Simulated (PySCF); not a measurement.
# C2H8NPSi: core binding energies at several levels of theory, part 3 of 4

PySCF 2.14.0. Atoms count from 0. The steps go on from the part before.

## 7. Core holes by ΔSCF: HF, X2C

What the job is given:

```
{"job": {"kind": "xps", "xc": "HF"}, "charge": 0, "multiplicity": 1}
C      1.911331    -1.183026     0.615627
C      0.782319    -0.526836     0.909904
Si    -0.236405     0.370419    -0.381139
N     -0.493537     2.067201    -0.146553
P     -2.317727    -0.519317    -0.309495
H      2.302292    -1.219907    -0.408624
H      2.498948    -1.714565     1.373203
H      0.440641    -0.525624     1.954685
H      0.481072     0.190996    -1.681776
H      0.287779     2.709638    -0.221361
H     -1.151965     2.376956     0.559853
H     -2.630457    -0.199801    -1.665382
H     -1.871358    -1.842169    -0.609770
```

With the program's defaults for keys left out, this is: delta-SCF UKS HF, pcX-2 on the ionised atom, pcseg-1 elsewhere, spin-free X2C.

Output:

```text
ground state, core basis on atom 0 (C), 149 functions
  cycle   1  E = -765.75188592  |g| = 3.71e-01
  cycle   2  E = -765.80631035  |g| = 1.13e-01
  cycle   3  E = -765.81120365  |g| = 5.21e-02
  cycle   4  E = -765.81206382  |g| = 9.56e-03
  cycle   5  E = -765.81210853  |g| = 2.53e-03
  cycle   6  E = -765.81211357  |g| = 7.56e-04
  cycle   7  E = -765.81211408  |g| = 2.08e-04
  E(ground) = -765.81211408 Eh
hole in C 1s of atom 0
  cycle   1  E = -754.56121944  |g| = 1.49e+00
  cycle   2  E = -754.87764604  |g| = 8.77e-01
  cycle   3  E = -755.13294945  |g| = 1.24e-01
  cycle   4  E = -755.14136832  |g| = 3.86e-02
  cycle   5  E = -755.14277496  |g| = 2.25e-02
  cycle   6  E = -755.14423721  |g| = 1.48e-02
  cycle   7  E = -755.14524162  |g| = 1.13e-02
  cycle   8  E = -755.14597187  |g| = 8.21e-03
  cycle   9  E = -755.14652036  |g| = 3.87e-03
  cycle  10  E = -755.14662215  |g| = 1.20e-03
  cycle  11  E = -755.14662726  |g| = 4.77e-04
  E(ion) = -755.14662726 Eh   <S^2> = 0.9335   hole on atom = 1.000   binding energy = 290.223 eV
ground state, core basis on atom 1 (C), 149 functions
  cycle   1  E = -765.81403899  |g| = 2.65e-02
  cycle   2  E = -765.81410926  |g| = 5.23e-03
  cycle   3  E = -765.81411508  |g| = 3.10e-03
  cycle   4  E = -765.81411741  |g| = 3.25e-04
  E(ground) = -765.81411741 Eh
hole in C 1s of atom 1
  cycle   1  E = -754.58702567  |g| = 1.50e+00
  cycle   2  E = -754.88346597  |g| = 9.02e-01
  cycle   3  E = -755.15771288  |g| = 1.35e-01
  cycle   4  E = -755.16648024  |g| = 3.67e-02
  cycle   5  E = -755.16768897  |g| = 2.13e-02
  cycle   6  E = -755.16903005  |g| = 1.58e-02
  cycle   7  E = -755.17017466  |g| = 1.29e-02
  cycle   8  E = -755.17121511  |g| = 1.02e-02
  cycle   9  E = -755.17218493  |g| = 4.59e-03
  cycle  10  E = -755.17233392  |g| = 1.37e-03
  cycle  11  E = -755.17234180  |g| = 4.45e-04
  E(ion) = -755.17234180 Eh   <S^2> = 0.9746   hole on atom = 1.000   binding energy = 289.577 eV
ground state, core basis on atom 2 (Si), 160 functions
  cycle   1  E = -765.88570864  |g| = 7.55e-02
  cycle   2  E = -765.88601628  |g| = 9.37e-03
  cycle   3  E = -765.88603550  |g| = 3.27e-03
  cycle   4  E = -765.88603855  |g| = 8.54e-04
  cycle   5  E = -765.88603892  |g| = 2.86e-04
  E(ground) = -765.88603892 Eh
hole in Si 1s of atom 2
  cycle   1  E = -696.93380234  |g| = 4.32e+00
  cycle   2  E = -697.84815844  |g| = 1.05e+00
  cycle   3  E = -697.98526305  |g| = 1.41e-01
  cycle   4  E = -697.99392490  |g| = 4.46e-02
  cycle   5  E = -697.99501785  |g| = 9.24e-03
  cycle   6  E = -697.99510906  |g| = 4.24e-03
  cycle   7  E = -697.99513836  |g| = 1.79e-03
  cycle   8  E = -697.99514747  |g| = 1.02e-03
  cycle   9  E = -697.99515108  |g| = 6.85e-04
  cycle  10  E = -697.99515358  |g| = 4.72e-04
  E(ion) = -697.99515358 Eh   <S^2> = 0.7551   hole on atom = 1.000   binding energy = 1847.405 eV
hole in Si 2p of atom 2
  cycle   1  E = -761.64873586  |g| = 1.22e+00
  cycle   2  E = -761.91902271  |g| = 4.59e-01
  cycle   3  E = -761.97766395  |g| = 5.95e-02
  cycle   4  E = -761.97968232  |g| = 2.36e-02
  cycle   5  E = -761.98008375  |g| = 7.55e-03
  cycle   6  E = -761.98016588  |g| = 3.89e-03
  cycle   7  E = -761.98019652  |g| = 1.72e-03
  cycle   8  E = -761.98020526  |g| = 1.11e-03
  cycle   9  E = -761.98020987  |g| = 8.95e-04
  cycle  10  E = -761.98021440  |g| = 8.06e-04
  cycle  11  E = -761.98021898  |g| = 7.60e-04
  cycle  12  E = -761.98022674  |g| = 6.90e-04
  cycle  13  E = -761.98023961  |g| = 5.84e-04
  cycle  14  E = -761.98025161  |g| = 4.33e-04
  E(ion) = -761.98025161 Eh   <S^2> = 0.7629   hole on atom = 1.002   binding energy = 106.282 eV
  2p3/2 = 106.095 eV   2p1/2 = 106.690 eV
ground state, core basis on atom 3 (N), 149 functions
  cycle   1  E = -765.82567291  |g| = 3.00e-02
  cycle   2  E = -765.82576992  |g| = 4.89e-03
  cycle   3  E = -765.82577628  |g| = 2.46e-03
  cycle   4  E = -765.82577776  |g| = 4.95e-04
  E(ground) = -765.82577776 Eh
hole in N 1s of atom 3
  cycle   1  E = -750.27804345  |g| = 1.84e+00
  cycle   2  E = -750.70854980  |g| = 9.95e-01
  cycle   3  E = -750.96907227  |g| = 1.04e-01
  cycle   4  E = -750.97294527  |g| = 2.11e-02
  cycle   5  E = -750.97347320  |g| = 1.13e-02
  cycle   6  E = -750.97366852  |g| = 4.60e-03
  cycle   7  E = -750.97370098  |g| = 1.60e-03
  cycle   8  E = -750.97370533  |g| = 5.77e-04
  cycle   9  E = -750.97370588  |g| = 3.21e-04
  E(ion) = -750.97370588 Eh   <S^2> = 0.7753   hole on atom = 1.000   binding energy = 404.145 eV
ground state, core basis on atom 4 (P), 160 functions
  cycle   1  E = -765.90687038  |g| = 8.50e-02
  cycle   2  E = -765.90706265  |g| = 1.06e-02
  cycle   3  E = -765.90707936  |g| = 5.29e-03
  cycle   4  E = -765.90708559  |g| = 8.50e-04
  cycle   5  E = -765.90708600  |g| = 2.63e-04
  E(ground) = -765.90708600 Eh
hole in P 1s of atom 4
  cycle   1  E = -685.76054338  |g| = 4.68e+00
  cycle   2  E = -686.75772062  |g| = 1.07e+00
  cycle   3  E = -686.87776186  |g| = 1.02e-01
  cycle   4  E = -686.88063643  |g| = 1.88e-02
  cycle   5  E = -686.88082252  |g| = 5.58e-03
  cycle   6  E = -686.88086357  |g| = 3.19e-03
  cycle   7  E = -686.88088011  |g| = 1.71e-03
  cycle   8  E = -686.88088884  |g| = 8.63e-04
  cycle   9  E = -686.88089121  |g| = 4.28e-04
  E(ion) = -686.88089121 Eh   <S^2> = 0.7549   hole on atom = 1.000   binding energy = 2150.412 eV
hole in P 2p of atom 4
  cycle   1  E = -760.54463452  |g| = 1.34e+00
  cycle   2  E = -760.87808568  |g| = 4.70e-01
  cycle   3  E = -760.92004634  |g| = 2.88e-02
  cycle   4  E = -760.92063633  |g| = 1.23e-02
  cycle   5  E = -760.92076811  |g| = 5.58e-03
  cycle   6  E = -760.92082277  |g| = 3.08e-03
  cycle   7  E = -760.92083967  |g| = 2.07e-03
  cycle   8  E = -760.92083984  |g| = 1.29e-03
  cycle   9  E = -760.92084102  |g| = 6.07e-04
  cycle  10  E = -760.92084217  |g| = 2.80e-04
  E(ion) = -760.92084217 Eh   <S^2> = 0.7601   hole on atom = 1.002   binding energy = 135.683 eV
  2p3/2 = 135.410 eV   2p1/2 = 136.261 eV
```

It took 33 s on 1 thread of Arm Neoverse V2, shared host; peak memory 0.53 GiB.

The holes in one table. −ε is the ground-state orbital energy:

```
       hole  stands for                   environment  ΔSCF (eV; 2p as the shell's mean)  −ε (eV)   ⟨S²⟩
  C1s on C0          C0          terminal =CH2 carbon                  290.22 (doubtful)    306.2  0.934
  C1s on C1          C1                     alkene CH                  289.58 (doubtful)    305.5  0.975
Si1s on Si2         Si2  silicon bonded to C, N, P, H                            1847.41   1876.3  0.755
Si2p on Si2         Si2  silicon bonded to C, N, P, H                             106.29    115.3  0.763
  N1s on N3          N3    nitrogen bonded to Si, 2 H                             404.15    423.1  0.775
  P1s on P4          P4  phosphorus bonded to Si, 2 H                            2150.41   2180.9  0.755
  P2p on P4          P4  phosphorus bonded to Si, 2 H                             135.69    145.9  0.760
```

Doubtful: the ion did not converge, its hole moved, or its ⟨S²⟩ is well above 0.75.

With the spin-orbit splitting: Si2 2p3/2 106.10, 2p1/2 106.69 eV; P4 2p3/2 135.41, 2p1/2 136.26 eV. The table gives each 2p level as the mean over the whole 2p shell (two parts 2p3/2, one part 2p1/2), which differs a little from the single hole in the log.

## 8. X-ray photoelectron lines: SCAN, X2C

Settings changed since step 7:

```diff
@@ -1,2 +1,2 @@
-{"job": {"kind": "xps", "xc": "HF"}, "charge": 0, "multiplicity": 1}
+{"job": {"kind": "xps", "basis": "pcX-1"}, "charge": 0, "multiplicity": 1}
 C      1.911331    -1.183026     0.615627
```

Method: delta-SCF UKS SCAN, pcX-1 on the ionised atom, pcseg-1 elsewhere, spin-free X2C.

Output:

```text
ground state, core basis on atom 0 (C), 128 functions
  cycle   1  E = -767.78462095  |g| = 5.66e-01
  cycle   2  E = -767.70235559  |g| = 7.98e-01
  cycle   3  E = -767.86158429  |g| = 1.08e-01
  cycle   4  E = -767.86463173  |g| = 3.60e-02
  cycle   5  E = -767.86489947  |g| = 1.77e-02
  cycle   6  E = -767.86497650  |g| = 6.58e-03
  cycle   7  E = -767.86498927  |g| = 1.37e-03
  cycle   8  E = -767.86498905  |g| = 4.05e-04
  E(ground) = -767.92607187 Eh
hole in C 1s of atom 0
  cycle   1  E = -756.61210060  |g| = 1.50e+00
  cycle   2  E = -754.66303396  |g| = 2.11e+00
  cycle   3  E = -756.87775084  |g| = 6.68e-01
  cycle   4  E = -757.10459788  |g| = 4.14e-01
  cycle   5  E = -757.17765792  |g| = 1.84e-01
  cycle   6  E = -757.19238439  |g| = 7.04e-02
  cycle   7  E = -757.19527687  |g| = 2.14e-02
  cycle   8  E = -757.19553294  |g| = 6.94e-03
  cycle   9  E = -757.19557352  |g| = 2.59e-03
  cycle  10  E = -757.19558362  |g| = 1.57e-03
  cycle  11  E = -757.19558702  |g| = 8.11e-04
  cycle  12  E = -757.19558793  |g| = 3.02e-04
  E(ion) = -757.25570418 Eh   <S^2> = 0.7907   hole on atom = 1.000   binding energy = 290.355 eV
ground state, core basis on atom 1 (C), 128 functions
  cycle   1  E = -767.86368580  |g| = 6.13e-02
  cycle   2  E = -767.85997712  |g| = 1.30e-01
  cycle   3  E = -767.86459544  |g| = 6.87e-03
  cycle   4  E = -767.86460906  |g| = 3.32e-03
  cycle   5  E = -767.86461312  |g| = 7.46e-04
  cycle   6  E = -767.86461391  |g| = 1.91e-04
  E(ground) = -767.92586152 Eh
hole in C 1s of atom 1
  cycle   1  E = -756.62723889  |g| = 1.51e+00
  cycle   2  E = -754.34617296  |g| = 2.18e+00
  cycle   3  E = -756.84451246  |g| = 7.14e-01
  cycle   4  E = -757.13004581  |g| = 4.00e-01
  cycle   5  E = -757.19132635  |g| = 1.89e-01
  cycle   6  E = -757.20857062  |g| = 4.55e-02
  cycle   7  E = -757.20988207  |g| = 1.49e-02
  cycle   8  E = -757.21005283  |g| = 7.56e-03
  cycle   9  E = -757.21010519  |g| = 4.10e-03
  cycle  10  E = -757.21013905  |g| = 2.32e-03
  cycle  11  E = -757.21015615  |g| = 1.72e-03
  cycle  12  E = -757.21016951  |g| = 9.39e-04
  cycle  13  E = -757.21017278  |g| = 3.94e-04
  E(ion) = -757.27036614 Eh   <S^2> = 0.8079   hole on atom = 1.000   binding energy = 289.951 eV
ground state, core basis on atom 2 (Si), 140 functions
  cycle   1  E = -767.96265468  |g| = 1.85e-01
  cycle   2  E = -767.96151509  |g| = 8.00e-02
  cycle   3  E = -767.95952493  |g| = 1.13e-01
  cycle   4  E = -767.96312605  |g| = 1.19e-02
  cycle   5  E = -767.96315861  |g| = 3.85e-03
  cycle   6  E = -767.96316263  |g| = 2.70e-04
  E(ground) = -767.98218642 Eh
hole in Si 1s of atom 2
  cycle   1  E = -699.02885045  |g| = 4.35e+00
  cycle   2  E = -698.87192270  |g| = 2.22e+00
  cycle   3  E = -699.33311944  |g| = 1.05e+00
  cycle   4  E = -699.96745837  |g| = 4.52e-01
  cycle   5  E = -700.05926602  |g| = 2.43e-01
  cycle   6  E = -700.09266628  |g| = 4.72e-02
  cycle   7  E = -700.09400478  |g| = 1.48e-02
  cycle   8  E = -700.09415924  |g| = 6.38e-03
  cycle   9  E = -700.09418250  |g| = 2.45e-03
  cycle  10  E = -700.09418534  |g| = 9.89e-04
  cycle  11  E = -700.09418618  |g| = 2.92e-04
  E(ion) = -700.12207081 Eh   <S^2> = 0.7523   hole on atom = 1.000   binding energy = 1846.568 eV
hole in Si 2p of atom 2
  cycle   1  E = -763.68837898  |g| = 1.24e+00
  cycle   2  E = -763.32598232  |g| = 1.26e+00
  cycle   3  E = -763.89505832  |g| = 4.32e-01
  cycle   4  E = -764.00258503  |g| = 1.77e-01
  cycle   5  E = -764.01550464  |g| = 8.71e-02
  cycle   6  E = -764.02019368  |g| = 1.41e-02
  cycle   7  E = -764.02032263  |g| = 4.26e-03
  cycle   8  E = -764.02033306  |g| = 1.99e-03
  cycle   9  E = -764.02033465  |g| = 8.69e-04
  cycle  10  E = -764.02033431  |g| = 4.20e-04
  E(ion) = -764.05089195 Eh   <S^2> = 0.7519   hole on atom = 1.003   binding energy = 106.976 eV
  2p3/2 = 106.787 eV   2p1/2 = 107.408 eV
ground state, core basis on atom 3 (N), 128 functions
  cycle   1  E = -767.86392281  |g| = 5.13e-02
  cycle   2  E = -767.86314248  |g| = 7.61e-02
  cycle   3  E = -767.86447960  |g| = 1.07e-02
  cycle   4  E = -767.86449825  |g| = 6.22e-03
  cycle   5  E = -767.86450689  |g| = 2.06e-03
  cycle   6  E = -767.86450921  |g| = 4.05e-04
  E(ground) = -767.92384935 Eh
hole in N 1s of atom 3
  cycle   1  E = -752.30015440  |g| = 1.85e+00
  cycle   2  E = -751.24030661  |g| = 2.18e+00
  cycle   3  E = -752.88263980  |g| = 4.70e-01
  cycle   4  E = -752.94954175  |g| = 2.65e-01
  cycle   5  E = -752.99058580  |g| = 1.18e-01
  cycle   6  E = -752.99744208  |g| = 4.78e-02
  cycle   7  E = -752.99876793  |g| = 7.27e-03
  cycle   8  E = -752.99880900  |g| = 2.83e-03
  cycle   9  E = -752.99881396  |g| = 1.05e-03
  cycle  10  E = -752.99881482  |g| = 4.66e-04
  E(ion) = -753.05725082 Eh   <S^2> = 0.7641   hole on atom = 1.000   binding energy = 404.541 eV
ground state, core basis on atom 4 (P), 140 functions
  cycle   1  E = -767.97934014  |g| = 2.15e-01
  cycle   2  E = -767.97875340  |g| = 6.64e-02
  cycle   3  E = -767.97801558  |g| = 8.85e-02
  cycle   4  E = -767.97992799  |g| = 6.96e-03
  cycle   5  E = -767.97994158  |g| = 3.32e-03
  cycle   6  E = -767.97994367  |g| = 6.54e-04
  cycle   7  E = -767.97994333  |g| = 1.83e-04
  E(ground) = -768.01016497 Eh
hole in P 1s of atom 4
  cycle   1  E = -687.83460929  |g| = 4.71e+00
  cycle   2  E = -686.56608933  |g| = 2.40e+00
  cycle   3  E = -683.63956326  |g| = 2.35e+00
  cycle   4  E = -688.91383374  |g| = 3.58e-01
  cycle   5  E = -688.87596588  |g| = 4.35e-01
  cycle   6  E = -688.98224652  |g| = 7.06e-02
  cycle   7  E = -688.98387603  |g| = 3.57e-02
  cycle   8  E = -688.98444817  |g| = 1.77e-02
  cycle   9  E = -688.98461901  |g| = 4.86e-03
  cycle  10  E = -688.98463193  |g| = 1.04e-03
  cycle  11  E = -688.98463333  |g| = 2.99e-04
  E(ion) = -689.01654401 Eh   <S^2> = 0.7519   hole on atom = 1.000   binding energy = 2149.526 eV
hole in P 2p of atom 4
  cycle   1  E = -762.56945988  |g| = 1.38e+00
  cycle   2  E = -761.05715635  |g| = 1.59e+00
  cycle   3  E = -762.52138143  |g| = 8.18e-01
  cycle   4  E = -762.93688774  |g| = 1.54e-01
  cycle   5  E = -762.95401265  |g| = 9.33e-02
  cycle   6  E = -762.95743486  |g| = 3.98e-02
  cycle   7  E = -762.95822228  |g| = 1.32e-02
  cycle   8  E = -762.95830610  |g| = 6.52e-03
  cycle   9  E = -762.95832967  |g| = 2.04e-03
  cycle  10  E = -762.95833320  |g| = 5.97e-04
  cycle  11  E = -762.95833384  |g| = 2.83e-04
  E(ion) = -763.00045872 Eh   <S^2> = 0.7536   hole on atom = 1.002   binding energy = 136.321 eV
  2p3/2 = 136.094 eV   2p1/2 = 136.981 eV
```

Wall time 37 s (1 thread of Arm Neoverse V2, shared host); peak memory 0.53 GiB.

Binding energies by hole, beside the orbital energy of the ground state; the difference holds orbital relaxation and, for a density functional, its self-interaction error:

```
       hole  stands for                   environment  ΔSCF (eV; 2p as the shell's mean)  −ε (eV)   ⟨S²⟩
  C1s on C0          C0          terminal =CH2 carbon                             290.36    273.8  0.791
  C1s on C1          C1                     alkene CH                             289.95    273.4  0.808
Si1s on Si2         Si2  silicon bonded to C, N, P, H                            1846.57   1793.6  0.752
Si2p on Si2         Si2  silicon bonded to C, N, P, H                             106.99     96.4  0.752
  N1s on N3          N3    nitrogen bonded to Si, 2 H                             404.54    385.4  0.764
  P1s on P4          P4  phosphorus bonded to Si, 2 H                            2149.53   2092.4  0.752
  P2p on P4          P4  phosphorus bonded to Si, 2 H                             136.39    125.4  0.754
```

With the spin-orbit splitting: Si2 2p3/2 106.79, 2p1/2 107.41 eV; P4 2p3/2 136.09, 2p1/2 136.98 eV. The table gives each 2p level as the mean over the whole 2p shell (two parts 2p3/2, one part 2p1/2), which differs a little from the single hole in the log.

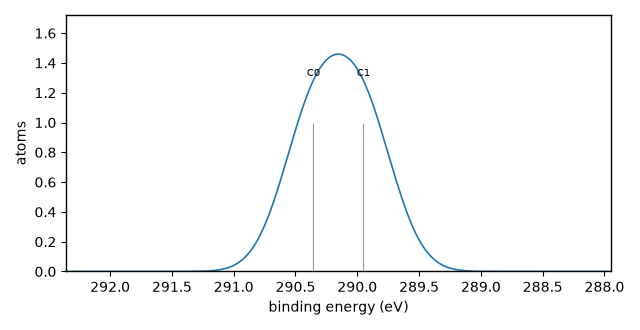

The C1s photoelectron lines, weighted by the number of atoms. Lines are broadened to a width of 0.60 eV (Gaussian).

[end of part 3 of 4]
